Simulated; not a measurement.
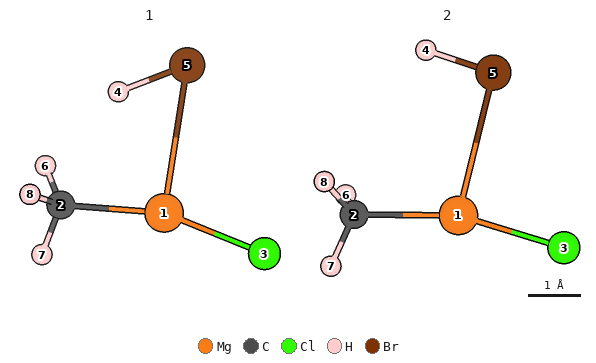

Two geometries of CH4BrClMg (started from a transition state, displaced along its imaginary mode), drawn at one scale. One is the start of a relaxation, the other its converged end. A ball-and-stick model, seen at a tilt.

These are results of RKS PBE0-D4/def2-TZVP, not measurements. (force threshold 0.005 eV/Å; at most 200 steps)

Which one is relaxed?

Structure 2 is the relaxed one. H4 moves most after the best rigid fit: 0.84 Å. By element the largest moves are H 0.84 Å, Br 0.34 Å, Cl 0.25 Å, C 0.21 Å, Mg 0.11 Å. Some distances before and after: Mg1–Br5 2.945 → 2.852 Å, H4–Br5 1.450 → 1.426 Å, C2–H6 1.110 → 1.096 Å, Mg1–Cl3 2.222 → 2.210 Å. Among the angles between lasting bonds that change: Mg1–Br5–H4 63.6° → 95.8°, Cl3–Mg1–Br5 106.0° → 94.5°, C2–Mg1–Br5 91.4° → 101.6°. Among other motions, groups turn about Mg1–C2 by about 35°. The energy falls by 8.29 kJ/mol in 12 geometry steps. Largest force component: 0.33 eV/Å at the start, 0.00077 eV/Å at the end. The run took 38 s on 4 threads of Arm Neoverse V2, with other jobs on the host.
